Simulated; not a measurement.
## Run report: CH4Cl2Sn, molecular dynamics (part 2 of 4)

CH4Cl2Sn; RKS PBE0/def2-SVP. It belongs to a series of runs on one base structure; here: dynamics from the highest image of the converged band.

Geometry of the input (Å):
```
Sn -0.4138  0.0499  0.4247
H  0.8392  0.2632  1.6870
Cl 2.1848  -0.3743  0.7425
Cl -0.5569  1.7595  -1.2108
C  -1.0120  -1.7019  -0.6723
H  -0.7876  -2.5989  -0.0797
H  -2.0880  -1.6453  -0.8880
H  -0.4439  -1.7109  -1.6130
```

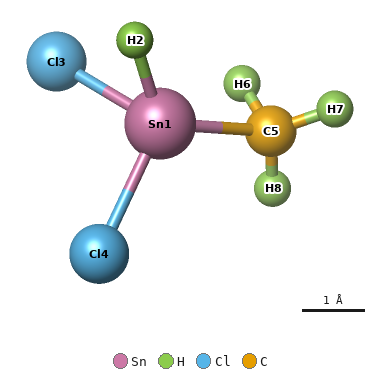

Figure 1. The geometry at step 153 of the log (ball-and-stick view, seen at a tilt; atoms are numbered from 1 in the order of the input).

The program's output, continued:
```
md step   103: t =    51.50 fs  T =  1238.6 K  F+E_penalty+E_count = -31962.13424171 eV  E_kin = 0.960595 eV  conserved = -31961.17364674 eV  (23 SCF iters)
md step   104: t =    52.00 fs  T =  1271.5 K  F+E_penalty+E_count = -31962.15977194 eV  E_kin = 0.986109 eV  conserved = -31961.17366288 eV  (23 SCF iters)
md step   105: t =    52.50 fs  T =  1303.8 K  F+E_penalty+E_count = -31962.18480152 eV  E_kin = 1.011171 eV  conserved = -31961.17363089 eV  (23 SCF iters)
md step   106: t =    53.00 fs  T =  1336.3 K  F+E_penalty+E_count = -31962.20991692 eV  E_kin = 1.036353 eV  conserved = -31961.17356360 eV  (27 SCF iters)
md step   107: t =    53.50 fs  T =  1370.3 K  F+E_penalty+E_count = -31962.23622999 eV  E_kin = 1.062735 eV  conserved = -31961.17349514 eV  (23 SCF iters)
md step   108: t =    54.00 fs  T =  1407.2 K  F+E_penalty+E_count = -31962.26485536 eV  E_kin = 1.091393 eV  conserved = -31961.17346203 eV  (23 SCF iters)
md step   109: t =    54.50 fs  T =  1447.8 K  F+E_penalty+E_count = -31962.29634662 eV  E_kin = 1.122862 eV  conserved = -31961.17348445 eV  (23 SCF iters)
md step   110: t =    55.00 fs  T =  1491.6 K  F+E_penalty+E_count = -31962.33038832 eV  E_kin = 1.156833 eV  conserved = -31961.17355547 eV  (23 SCF iters)
md step   111: t =    55.50 fs  T =  1537.3 K  F+E_penalty+E_count = -31962.36589286 eV  E_kin = 1.192243 eV  conserved = -31961.17364943 eV  (23 SCF iters)
md step   112: t =    56.00 fs  T =  1582.9 K  F+E_penalty+E_count = -31962.40140034 eV  E_kin = 1.227665 eV  conserved = -31961.17373543 eV  (23 SCF iters)
md step   113: t =    56.50 fs  T =  1626.9 K  F+E_penalty+E_count = -31962.43555038 eV  E_kin = 1.261756 eV  conserved = -31961.17379424 eV  (23 SCF iters)
md step   114: t =    57.00 fs  T =  1667.9 K  F+E_penalty+E_count = -31962.46739482 eV  E_kin = 1.293572 eV  conserved = -31961.17382266 eV  (23 SCF iters)
md step   115: t =    57.50 fs  T =  1705.4 K  F+E_penalty+E_count = -31962.49647365 eV  E_kin = 1.322647 eV  conserved = -31961.17382703 eV  (23 SCF iters)
md step   116: t =    58.00 fs  T =  1739.3 K  F+E_penalty+E_count = -31962.52272623 eV  E_kin = 1.348908 eV  conserved = -31961.17381811 eV  (24 SCF iters)
md step   117: t =    58.50 fs  T =  1769.7 K  F+E_penalty+E_count = -31962.54633101 eV  E_kin = 1.372525 eV  conserved = -31961.17380628 eV  (23 SCF iters)
md step   118: t =    59.00 fs  T =  1797.1 K  F+E_penalty+E_count = -31962.56754487 eV  E_kin = 1.393747 eV  conserved = -31961.17379771 eV  (23 SCF iters)
md step   119: t =    59.50 fs  T =  1821.6 K  F+E_penalty+E_count = -31962.58657890 eV  E_kin = 1.412780 eV  conserved = -31961.17379935 eV  (23 SCF iters)
md step   120: t =    60.00 fs  T =  1843.4 K  F+E_penalty+E_count = -31962.60346785 eV  E_kin = 1.429647 eV  conserved = -31961.17382134 eV  (23 SCF iters)
md step   121: t =    60.50 fs  T =  1861.9 K  F+E_penalty+E_count = -31962.61791617 eV  E_kin = 1.444045 eV  conserved = -31961.17387152 eV  (23 SCF iters)
md step   122: t =    61.00 fs  T =  1876.4 K  F+E_penalty+E_count = -31962.62917693 eV  E_kin = 1.455225 eV  conserved = -31961.17395188 eV  (30 SCF iters)
md step   123: t =    61.50 fs  T =  1885.1 K  F+E_penalty+E_count = -31962.63603044 eV  E_kin = 1.461979 eV  conserved = -31961.17405184 eV  (30 SCF iters)
md step   124: t =    62.00 fs  T =  1886.1 K  F+E_penalty+E_count = -31962.63695412 eV  E_kin = 1.462806 eV  conserved = -31961.17414853 eV  (30 SCF iters)
md step   125: t =    62.50 fs  T =  1877.7 K  F+E_penalty+E_count = -31962.63048616 eV  E_kin = 1.456272 eV  conserved = -31961.17421415 eV  (30 SCF iters)
md step   126: t =    63.00 fs  T =  1858.6 K  F+E_penalty+E_count = -31962.61565568 eV  E_kin = 1.441425 eV  conserved = -31961.17423035 eV  (30 SCF iters)
md step   127: t =    63.50 fs  T =  1828.5 K  F+E_penalty+E_count = -31962.59227426 eV  E_kin = 1.418077 eV  conserved = -31961.17419766 eV  (30 SCF iters)
md step   128: t =    64.00 fs  T =  1788.1 K  F+E_penalty+E_count = -31962.56093363 eV  E_kin = 1.386796 eV  conserved = -31961.17413744 eV  (26 SCF iters)
md step   129: t =    64.50 fs  T =  1738.9 K  F+E_penalty+E_count = -31962.52270420 eV  E_kin = 1.348627 eV  conserved = -31961.17407769 eV  (31 SCF iters)
md step   130: t =    65.00 fs  T =  1682.3 K  F+E_penalty+E_count = -31962.47872526 eV  E_kin = 1.304690 eV  conserved = -31961.17403531 eV  (31 SCF iters)
md step   131: t =    65.50 fs  T =  1619.4 K  F+E_penalty+E_count = -31962.42993253 eV  E_kin = 1.255923 eV  conserved = -31961.17400996 eV  (30 SCF iters)
md step   132: t =    66.00 fs  T =  1551.2 K  F+E_penalty+E_count = -31962.37704396 eV  E_kin = 1.203058 eV  conserved = -31961.17398629 eV  (30 SCF iters)
md step   133: t =    66.50 fs  T =  1478.7 K  F+E_penalty+E_count = -31962.32075518 eV  E_kin = 1.146808 eV  conserved = -31961.17394702 eV  (30 SCF iters)
md step   134: t =    67.00 fs  T =  1403.0 K  F+E_penalty+E_count = -31962.26196839 eV  E_kin = 1.088085 eV  conserved = -31961.17388376 eV  (30 SCF iters)
md step   135: t =    67.50 fs  T =  1325.6 K  F+E_penalty+E_count = -31962.20189970 eV  E_kin = 1.028100 eV  conserved = -31961.17379981 eV  (30 SCF iters)
md step   136: t =    68.00 fs  T =  1248.5 K  F+E_penalty+E_count = -31962.14201954 eV  E_kin = 0.968313 eV  conserved = -31961.17370614 eV  (30 SCF iters)
md step   137: t =    68.50 fs  T =  1173.7 K  F+E_penalty+E_count = -31962.08388153 eV  E_kin = 0.910266 eV  conserved = -31961.17361529 eV  (31 SCF iters)
md step   138: t =    69.00 fs  T =  1102.9 K  F+E_penalty+E_count = -31962.02892944 eV  E_kin = 0.855392 eV  conserved = -31961.17353733 eV  (30 SCF iters)
md step   139: t =    69.50 fs  T =  1037.8 K  F+E_penalty+E_count = -31961.97834494 eV  E_kin = 0.804866 eV  conserved = -31961.17347845 eV  (31 SCF iters)
md step   140: t =    70.00 fs  T =   979.3 K  F+E_penalty+E_count = -31961.93295376 eV  E_kin = 0.759511 eV  conserved = -31961.17344284 eV  (30 SCF iters)
md step   141: t =    70.50 fs  T =   928.0 K  F+E_penalty+E_count = -31961.89317097 eV  E_kin = 0.719738 eV  conserved = -31961.17343343 eV  (31 SCF iters)
md step   142: t =    71.00 fs  T =   883.9 K  F+E_penalty+E_count = -31961.85897241 eV  E_kin = 0.685520 eV  conserved = -31961.17345192 eV  (30 SCF iters)
md step   143: t =    71.50 fs  T =   846.4 K  F+E_penalty+E_count = -31961.82990431 eV  E_kin = 0.656411 eV  conserved = -31961.17349299 eV  (30 SCF iters)
md step   144: t =    72.00 fs  T =   814.4 K  F+E_penalty+E_count = -31961.80519047 eV  E_kin = 0.631647 eV  conserved = -31961.17354311 eV  (31 SCF iters)
md step   145: t =    72.50 fs  T =   787.0 K  F+E_penalty+E_count = -31961.78397659 eV  E_kin = 0.610398 eV  conserved = -31961.17357827 eV  (31 SCF iters)
md step   146: t =    73.00 fs  T =   763.5 K  F+E_penalty+E_count = -31961.76570818 eV  E_kin = 0.592135 eV  conserved = -31961.17357280 eV  (27 SCF iters)
md step   147: t =    73.50 fs  T =   744.0 K  F+E_penalty+E_count = -31961.75052229 eV  E_kin = 0.577011 eV  conserved = -31961.17351110 eV  (31 SCF iters)
md step   148: t =    74.00 fs  T =   729.9 K  F+E_penalty+E_count = -31961.73946596 eV  E_kin = 0.566066 eV  conserved = -31961.17339986 eV  (31 SCF iters)
md step   149: t =    74.50 fs  T =   723.5 K  F+E_penalty+E_count = -31961.73437060 eV  E_kin = 0.561101 eV  conserved = -31961.17326926 eV  (31 SCF iters)
md step   150: t =    75.00 fs  T =   727.5 K  F+E_penalty+E_count = -31961.73736898 eV  E_kin = 0.564209 eV  conserved = -31961.17316029 eV  (31 SCF iters)
md step   151: t =    75.50 fs  T =   744.2 K  F+E_penalty+E_count = -31961.75025078 eV  E_kin = 0.577146 eV  conserved = -31961.17310432 eV  (31 SCF iters)
md step   152: t =    76.00 fs  T =   774.7 K  F+E_penalty+E_count = -31961.77396628 eV  E_kin = 0.600858 eV  conserved = -31961.17310822 eV  (31 SCF iters)
md step   153: t =    76.50 fs  T =   819.2 K  F+E_penalty+E_count = -31961.80849748 eV  E_kin = 0.635341 eV  conserved = -31961.17315638 eV  (31 SCF iters)
md step   154: t =    77.00 fs  T =   876.6 K  F+E_penalty+E_count = -31961.85307399 eV  E_kin = 0.679847 eV  conserved = -31961.17322655 eV  (30 SCF iters)
md step   155: t =    77.50 fs  T =   945.4 K  F+E_penalty+E_count = -31961.90651351 eV  E_kin = 0.733209 eV  conserved = -31961.17330418 eV  (30 SCF iters)
md step   156: t =    78.00 fs  T =  1023.9 K  F+E_penalty+E_count = -31961.96746416 eV  E_kin = 0.794076 eV  conserved = -31961.17338776 eV  (31 SCF iters)
md step   157: t =    78.50 fs  T =  1110.1 K  F+E_penalty+E_count = -31962.03446702 eV  E_kin = 0.860985 eV  conserved = -31961.17348220 eV  (31 SCF iters)
md step   158: t =    79.00 fs  T =  1202.1 K  F+E_penalty+E_count = -31962.10591650 eV  E_kin = 0.932327 eV  conserved = -31961.17358976 eV  (31 SCF iters)
md step   159: t =    79.50 fs  T =  1297.6 K  F+E_penalty+E_count = -31962.18004459 eV  E_kin = 1.006339 eV  conserved = -31961.17370542 eV  (31 SCF iters)
md step   160: t =    80.00 fs  T =  1394.1 K  F+E_penalty+E_count = -31962.25499881 eV  E_kin = 1.081181 eV  conserved = -31961.17381816 eV  (31 SCF iters)
md step   161: t =    80.50 fs  T =  1489.3 K  F+E_penalty+E_count = -31962.32899530 eV  E_kin = 1.155077 eV  conserved = -31961.17391782 eV  (31 SCF iters)
md step   162: t =    81.00 fs  T =  1581.4 K  F+E_penalty+E_count = -31962.40046400 eV  E_kin = 1.226465 eV  conserved = -31961.17399894 eV  (30 SCF iters)
md step   163: t =    81.50 fs  T =  1668.5 K  F+E_penalty+E_count = -31962.46811627 eV  E_kin = 1.294052 eV  conserved = -31961.17406390 eV  (31 SCF iters)
md step   164: t =    82.00 fs  T =  1749.4 K  F+E_penalty+E_count = -31962.53090589 eV  E_kin = 1.356787 eV  conserved = -31961.17411924 eV  (27 SCF iters)
md step   165: t =    82.50 fs  T =  1822.9 K  F+E_penalty+E_count = -31962.58793851 eV  E_kin = 1.413770 eV  conserved = -31961.17416834 eV  (31 SCF iters)
md step   166: t =    83.00 fs  T =  1888.0 K  F+E_penalty+E_count = -31962.63843313 eV  E_kin = 1.464227 eV  conserved = -31961.17420625 eV  (31 SCF iters)
md step   167: t =    83.50 fs  T =  1943.9 K  F+E_penalty+E_count = -31962.68180651 eV  E_kin = 1.507585 eV  conserved = -31961.17422140 eV  (30 SCF iters)
md step   168: t =    84.00 fs  T =  1990.4 K  F+E_penalty+E_count = -31962.71786514 eV  E_kin = 1.543666 eV  conserved = -31961.17419932 eV  (30 SCF iters)
md step   169: t =    84.50 fs  T =  2028.1 K  F+E_penalty+E_count = -31962.74702038 eV  E_kin = 1.572887 eV  conserved = -31961.17413358 eV  (31 SCF iters)
md step   170: t =    85.00 fs  T =  2058.3 K  F+E_penalty+E_count = -31962.77036619 eV  E_kin = 1.596329 eV  conserved = -31961.17403737 eV  (31 SCF iters)
md step   171: t =    85.50 fs  T =  2083.0 K  F+E_penalty+E_count = -31962.78947203 eV  E_kin = 1.615529 eV  conserved = -31961.17394301 eV  (31 SCF iters)
md step   172: t =    86.00 fs  T =  2104.3 K  F+E_penalty+E_count = -31962.80589606 eV  E_kin = 1.632009 eV  conserved = -31961.17388754 eV  (31 SCF iters)
md step   173: t =    86.50 fs  T =  2123.3 K  F+E_penalty+E_count = -31962.82062035 eV  E_kin = 1.646726 eV  conserved = -31961.17389406 eV  (31 SCF iters)
md step   174: t =    87.00 fs  T =  2140.1 K  F+E_penalty+E_count = -31962.83369656 eV  E_kin = 1.659738 eV  conserved = -31961.17395858 eV  (23 SCF iters)
md step   175: t =    87.50 fs  T =  2153.6 K  F+E_penalty+E_count = -31962.84429903 eV  E_kin = 1.670247 eV  conserved = -31961.17405230 eV  (24 SCF iters)
md step   176: t =    88.00 fs  T =  2162.3 K  F+E_penalty+E_count = -31962.85114714 eV  E_kin = 1.677010 eV  conserved = -31961.17413721 eV  (24 SCF iters)
md step   177: t =    88.50 fs  T =  2164.7 K  F+E_penalty+E_count = -31962.85305766 eV  E_kin = 1.678871 eV  conserved = -31961.17418685 eV  (24 SCF iters)
md step   178: t =    89.00 fs  T =  2159.9 K  F+E_penalty+E_count = -31962.84934523 eV  E_kin = 1.675152 eV  conserved = -31961.17419329 eV  (23 SCF iters)
md step   179: t =    89.50 fs  T =  2147.8 K  F+E_penalty+E_count = -31962.83994067 eV  E_kin = 1.665774 eV  conserved = -31961.17416659 eV  (24 SCF iters)
md step   180: t =    90.00 fs  T =  2128.9 K  F+E_penalty+E_count = -31962.82524691 eV  E_kin = 1.651123 eV  conserved = -31961.17412368 eV  (25 SCF iters)
md step   181: t =    90.50 fs  T =  2104.0 K  F+E_penalty+E_count = -31962.80586573 eV  E_kin = 1.631782 eV  conserved = -31961.17408411 eV  (25 SCF iters)
md step   182: t =    91.00 fs  T =  2073.7 K  F+E_penalty+E_count = -31962.78230268 eV  E_kin = 1.608241 eV  conserved = -31961.17406192 eV  (24 SCF iters)
md step   183: t =    91.50 fs  T =  2038.1 K  F+E_penalty+E_count = -31962.75474282 eV  E_kin = 1.580678 eV  conserved = -31961.17406465 eV  (25 SCF iters)
md step   184: t =    92.00 fs  T =  1997.1 K  F+E_penalty+E_count = -31962.72292850 eV  E_kin = 1.548835 eV  conserved = -31961.17409316 eV  (27 SCF iters)
md step   185: t =    92.50 fs  T =  1949.6 K  F+E_penalty+E_count = -31962.68615198 eV  E_kin = 1.512012 eV  conserved = -31961.17414032 eV  (29 SCF iters)
md step   186: t =    93.00 fs  T =  1894.4 K  F+E_penalty+E_count = -31962.64338765 eV  E_kin = 1.469200 eV  conserved = -31961.17418769 eV  (25 SCF iters)
md step   187: t =    93.50 fs  T =  1830.1 K  F+E_penalty+E_count = -31962.59359186 eV  E_kin = 1.419384 eV  conserved = -31961.17420747 eV  (30 SCF iters)
md step   188: t =    94.00 fs  T =  1756.1 K  F+E_penalty+E_count = -31962.53615038 eV  E_kin = 1.361984 eV  conserved = -31961.17416686 eV  (30 SCF iters)
md step   189: t =    94.50 fs  T =  1672.8 K  F+E_penalty+E_count = -31962.47139789 eV  E_kin = 1.297360 eV  conserved = -31961.17403794 eV  (25 SCF iters)
md step   190: t =    95.00 fs  T =  1582.3 K  F+E_penalty+E_count = -31962.40102568 eV  E_kin = 1.227205 eV  conserved = -31961.17382058 eV  (24 SCF iters)
md step   191: t =    95.50 fs  T =  1488.6 K  F+E_penalty+E_count = -31962.32808072 eV  E_kin = 1.154528 eV  conserved = -31961.17355294 eV  (25 SCF iters)
md step   192: t =    96.00 fs  T =  1396.5 K  F+E_penalty+E_count = -31962.25638577 eV  E_kin = 1.083080 eV  conserved = -31961.17330580 eV  (25 SCF iters)
md step   193: t =    96.50 fs  T =  1310.4 K  F+E_penalty+E_count = -31962.18947464 eV  E_kin = 1.016319 eV  conserved = -31961.17315588 eV  (25 SCF iters)
md step   194: t =    97.00 fs  T =  1233.1 K  F+E_penalty+E_count = -31962.12945413 eV  E_kin = 0.956307 eV  conserved = -31961.17314685 eV  (23 SCF iters)
md step   195: t =    97.50 fs  T =  1164.4 K  F+E_penalty+E_count = -31962.07636255 eV  E_kin = 0.903098 eV  conserved = -31961.17326503 eV  (24 SCF iters)
md step   196: t =    98.00 fs  T =  1102.3 K  F+E_penalty+E_count = -31962.02836918 eV  E_kin = 0.854920 eV  conserved = -31961.17344934 eV  (25 SCF iters)
md step   197: t =    98.50 fs  T =  1043.2 K  F+E_penalty+E_count = -31961.98267286 eV  E_kin = 0.809047 eV  conserved = -31961.17362617 eV  (25 SCF iters)
md step   198: t =    99.00 fs  T =   983.6 K  F+E_penalty+E_count = -31961.93659877 eV  E_kin = 0.762856 eV  conserved = -31961.17374315 eV  (25 SCF iters)
md step   199: t =    99.50 fs  T =   921.4 K  F+E_penalty+E_count = -31961.88839711 eV  E_kin = 0.714616 eV  conserved = -31961.17378150 eV  (25 SCF iters)
these checks for a lower state are left out or cut short: starts, cluster_reference, orbital_swaps, neighbouring_geometries, increment
1089 factors; integrals over basis functions are off by at most 8.4e-4 eV
mean field -31961.83752960 eV, -1174.5758647013 hartree, gradient 1.5e-5 eV, S^2 0.000000; 0 other end points of the search recorded, 0 dependent functions left out
the calculation of the forces begins
reference -31961.83755764 eV, -1174.5758657315 hartree; 33, 33 occupied and 63, 63 virtual orbitals, 1089 factors
1089 factors; integrals over basis functions are off by at most 8.4e-4 eV
mean field -31961.83752960 eV, -1174.5758647013 hartree, gradient 1.5e-5 eV, S^2 0.000000; 1 other end points of the search recorded, 0 dependent functions left out
the calculation of the forces begins
reference -31961.83755764 eV, -1174.5758657315 hartree; 33, 33 occupied and 63, 63 virtual orbitals, 1089 factors
md step   200: t =   100.00 fs  T =   855.9 K  F+E_penalty+E_count = -31961.83752960 eV  E_kin = 0.663777 eV  conserved = -31961.17375230 eV  (28 SCF iters)
```

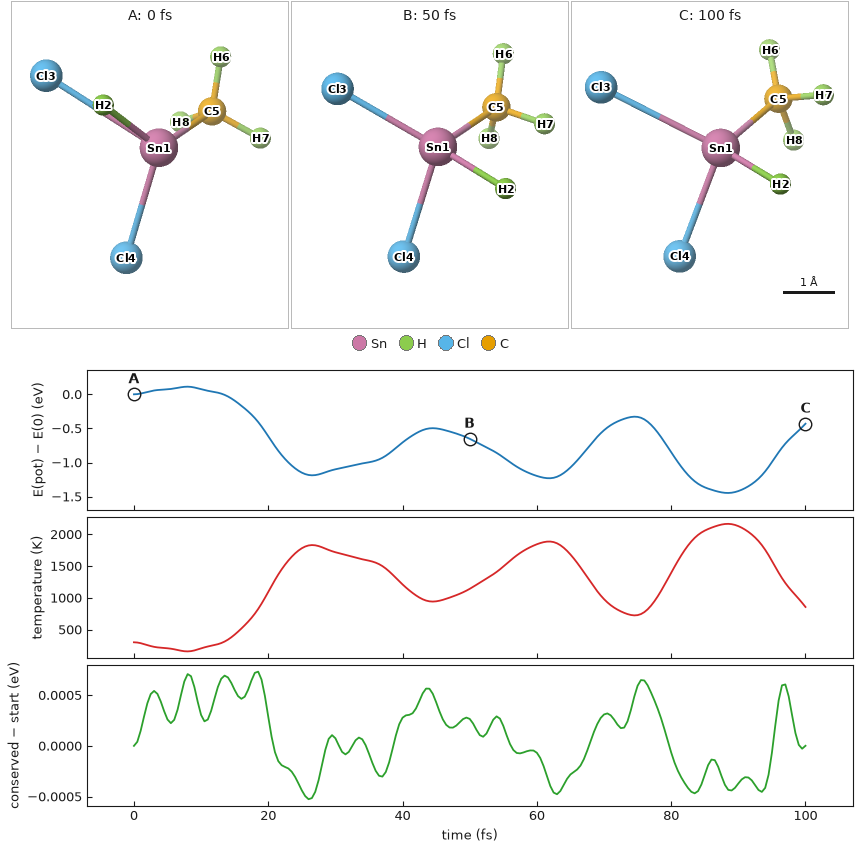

Figure 2. Frames of the molecular dynamics (ball-and-stick, seen at a tilt) above the curves, on which the letters mark them. The trajectory kept here has 201 frames over 100 fs. The temperature starts at 300 K, ranges from 157 to 2165 K and averages 1493 K over the second half. The potential energy ends 0.431 eV below its first value. The conserved quantity stays within 0.0013 eV. After an unweighted best fit of the last frame on the first, the root-mean-square displacement is 1.07 Å, and H2 has moved furthest (2.15 Å).

```
Total energy: -31961.83755764 eV, -1174.5758657315 hartree
Atom 0 at    -0.437383    -0.002821     0.381910 Å, force     2.650810     0.250426    -0.904217 eV/Å
Atom 1 at    -1.855023     0.638751     1.069473 Å, force     0.163435    -0.025603     1.015245 eV/Å
Atom 2 at     2.198389    -0.222447     0.667201 Å, force    -2.378420     0.214162     0.232391 eV/Å
Atom 3 at    -0.368837     1.833210    -1.095414 Å, force     0.120798    -0.100238    -0.269393 eV/Å
Atom 4 at    -1.083170    -1.848305    -0.406089 Å, force    -1.244726    -0.436251     0.165900 eV/Å
Atom 5 at    -0.555017    -2.830738    -0.469485 Å, force     0.032428     0.946897     0.037662 eV/Å
Atom 6 at    -1.935684    -1.916390     0.307241 Å, force     0.206992    -0.613418    -0.157969 eV/Å
Atom 7 at    -1.601343    -1.563699    -1.343110 Å, force     0.448684    -0.235975    -0.119618 eV/Å
Dipole moment:    -0.781369    -0.534628     0.267302 e Å
```

Trajectory as extended XYZ (Å, eV, eV/Å), 53 of the 201 frames kept, from step=0 to step=200:
```
8
Properties=species:S:1:pos:R:3:forces:R:3 step=0 time_fs=0.0 energy=-31961.40642 temperature=300.0
Sn   -0.4138    0.0499    0.4247   -0.0005  -0.0005  -0.0015
H     0.8392    0.2632    1.6870   -0.0001   0.0003   0.0011
Cl    2.1848   -0.3743    0.7425    0.0005  -0.0004   0.0001
Cl   -0.5569    1.7595   -1.2108    0.0001   0.0001  -0.0002
C    -1.0120   -1.7019   -0.6723    0.0006   0.0012   0.0013
H    -0.7876   -2.5989   -0.0797    0.0002  -0.0003  -0.0005
H    -2.0880   -1.6453   -0.8880   -0.0004  -0.0006   0.0004
H    -0.4439   -1.7109   -1.6130   -0.0004   0.0002  -0.0007
8
Properties=species:S:1:pos:R:3:forces:R:3 step=4 time_fs=2.0 energy=-31961.37150 temperature=255.5
Sn   -0.4154    0.0504    0.4240    0.1143  -0.2152   0.0058
H     0.8063    0.2165    1.7102   -0.0286   0.0950   0.0453
Cl    2.1891   -0.3709    0.7416   -0.0715  -0.0235  -0.0360
Cl   -0.5526    1.7606   -1.2095   -0.0100  -0.0236   0.0241
C    -1.0123   -1.7190   -0.6695   -0.9230   0.7997  -0.5285
H    -0.8185   -2.6186   -0.0915    0.2829  -0.3100   0.1131
H    -2.1230   -1.6363   -0.8487    0.8970  -0.0609  -0.0015
H    -0.4564   -1.6611   -1.6306   -0.2612  -0.2615   0.3776
```

Time and hardware: the PBE0/def2-SVP dynamics run behind this (8 atoms in its input) took 9.1 min of wall time on 2 threads of Arm Neoverse V1, with a peak memory of 0.22 GiB. The command was `dft run input.yaml --threads 2 --pin off --max-ram 3072MiB --backend cpu --events-out ev --progress --plain --runs-dir out`. The host was shared, so the time is rough. The program was a development build.
